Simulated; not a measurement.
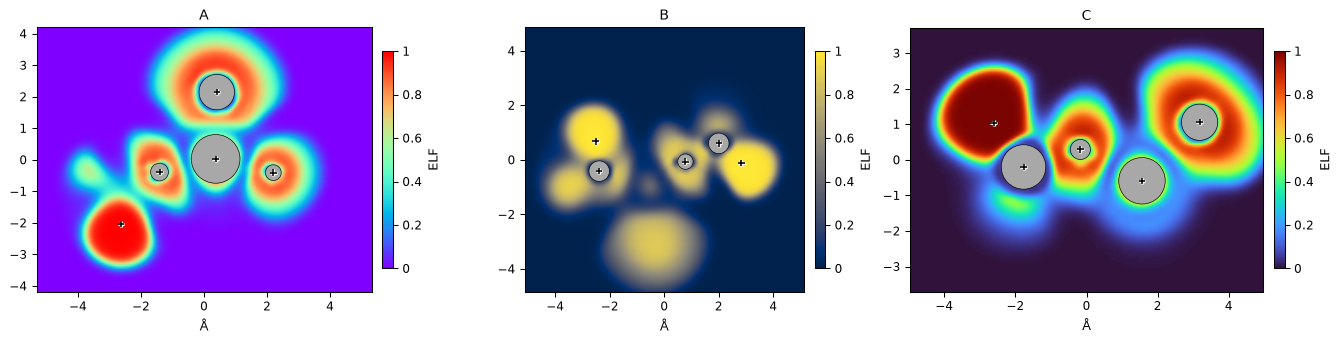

The electron localisation function of 3 systems, each on a plane through atoms (crosses mark nuclei in the plane; grey discs cover the cores).

Computed with an electronic-structure code, isolated molecule in a Gaussian basis; Kohn-Sham density functional theory, functional PBE0.

System 1: CH$_{4}$F$_{2}$O$_{2}$SW, the plane of atoms F3, W7 and S6. Geometry: PBE0-D4/def2-SVP; core potentials replace the inner electrons of W.

```yaml
atoms:
  - { symbol: C, position_ang: [1.0917, -1.5604, -0.6801] }
  - { symbol: F, position_ang: [-0.2387, 2.0079, -1.2543] }
  - { symbol: F, position_ang: [-1.9156, 1.8038, 0.6321] }
  - { symbol: O, position_ang: [0.9183, -0.2219, -0.3390] }
  - { symbol: O, position_ang: [-1.0209, -0.4303, 1.2350] }
  - { symbol: S, position_ang: [0.9841, 2.0994, 1.7533] }
  - { symbol: W, position_ang: [-0.2129, 1.0517, 0.3536] }
  - { symbol: H, position_ang: [0.9180, -1.7030, -1.7585] }
  - { symbol: H, position_ang: [2.1201, -1.8671, -0.4350] }
  - { symbol: H, position_ang: [0.3763, -2.1738, -0.1062] }
  - { symbol: H, position_ang: [-1.8678, -0.2792, 1.6742] }
```

System 2: Cl$_{3}$H$_{3}$OSiSn, the plane of atoms Cl2, Sn6 and O4. Geometry: PBE0-D4/def2-SVP; core potentials replace the inner electrons of Sn.

```yaml
atoms:
  - { symbol: Cl, position_ang: [-1.7333, 0.6586, -2.3312] }
  - { symbol: Cl, position_ang: [1.5782, 2.4971, -2.0142] }
  - { symbol: Cl, position_ang: [-1.0001, 2.6916, 0.7721] }
  - { symbol: O, position_ang: [0.7590, -0.2041, -0.0507] }
  - { symbol: Si, position_ang: [0.2457, -1.4754, 0.9075] }
  - { symbol: Sn, position_ang: [-0.0696, 1.3487, -0.8723] }
  - { symbol: H, position_ang: [1.4341, -2.3307, 1.1776] }
  - { symbol: H, position_ang: [-0.8058, -2.2680, 0.2019] }
  - { symbol: H, position_ang: [-0.3197, -0.9641, 2.1923] }
```

System 3: C$_{2}$H$_{6}$MoOS$_{2}$, the plane of atoms O4, C1 and H9. Geometry: PBE0-D4/def2-SVP; core potentials replace the inner electrons of Mo.

| atom | x (Å) | y (Å) | z (Å) |
| --- | --- | --- | --- |
| C | -0.8306 | -0.6023 | 2.1459 |
| C | 0.9025 | -0.3176 | -2.0025 |
| Mo | 0.1512 | 0.8233 | -0.4236 |
| O | -0.0648 | -0.2602 | 1.0296 |
| S | 1.5689 | 2.3552 | -0.1251 |
| S | -1.6657 | 1.6203 | -1.1252 |
| H | -0.6536 | -1.6625 | 2.3858 |
| H | -1.9042 | -0.4511 | 1.9460 |
| H | -0.5306 | 0.0103 | 3.0113 |
| H | 1.0548 | 0.2963 | -2.9023 |
| H | 0.1816 | -1.1216 | -2.2229 |
| H | 1.8672 | -0.7451 | -1.6831 |

> Match each panel to its system.

Panel A is system 1, CH$_{4}$F$_{2}$O$_{2}$SW: the plane holds F, O, S, W and H. W–O (1.84 Å): the ELF peaks at about 0.80 in the valence shell of O, 0.5 Å from its nucleus, and drops to about 0.25 between the two atoms. Panel B is system 3, C$_{2}$H$_{6}$MoOS$_{2}$: the plane holds C, O and H. C–O (1.40 Å): the ELF peaks at about 0.90 between the atoms (a polar covalent bond). Panel C is system 2, Cl$_{3}$H$_{3}$OSiSn: the plane holds Cl, O, Si, Sn and H. Si–O (1.67 Å): the ELF peaks at about 0.85 between the atoms (a shared but strongly polarised pair).

Run times: 3 timed runs behind this (inputs of 9 to 12 atoms) took 8.4 to 13 s of wall time each, on 2 threads of Arm Neoverse V2 or Intel Xeon Platinum 8488C (Sapphire Rapids). Launch command: `dft run input.yaml --threads 2 --pin off --max-ram 6090MiB --events-out events.jsonl --progress --plain --runs-dir runs`. The hosts were shared, so the times are rough. The program was a development build.
